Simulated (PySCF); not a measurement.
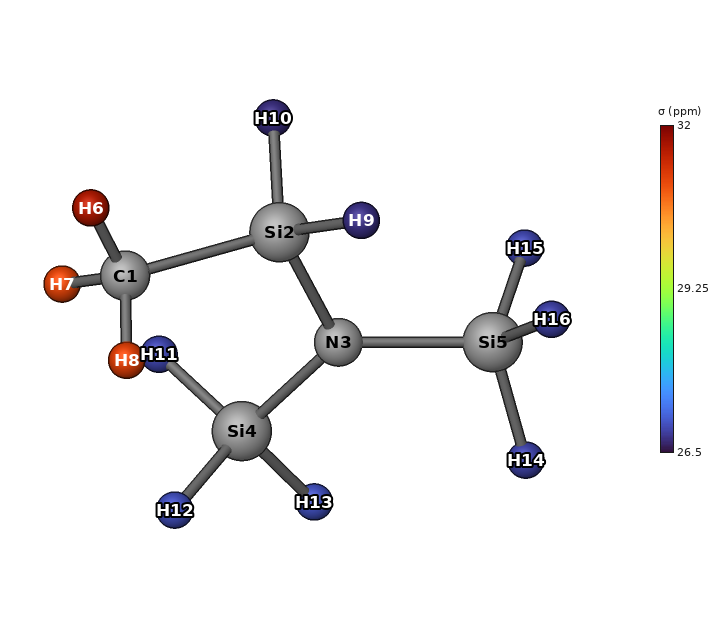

Atoms are coloured by their isotropic NMR shieldings (H only, the others grey). Geometry: an end point of a reaction path computed with GFN2-xTB. Level of theory: GIAO PBE0/pcSseg-1 NMR shielding, non-relativistic, gas phase (PySCF 2.14.0).

List the isotropic NMR shieldings of the H atoms.

| atom | σ (ppm) |
| --- | --- |
| H6 | 31.60 |
| H7 | 31.08 |
| H8 | 31.12 |
| H9 | 26.74 |
| H10 | 26.72 |
| H11 | 26.93 |
| H12 | 26.97 |
| H13 | 27.00 |
| H14 | 26.90 |
| H15 | 26.91 |
| H16 | 26.88 |

The PBE0/pcSseg-1 NMR shielding run behind this (16 atoms in its input) took 76 s of wall time on one thread (processor not recorded).
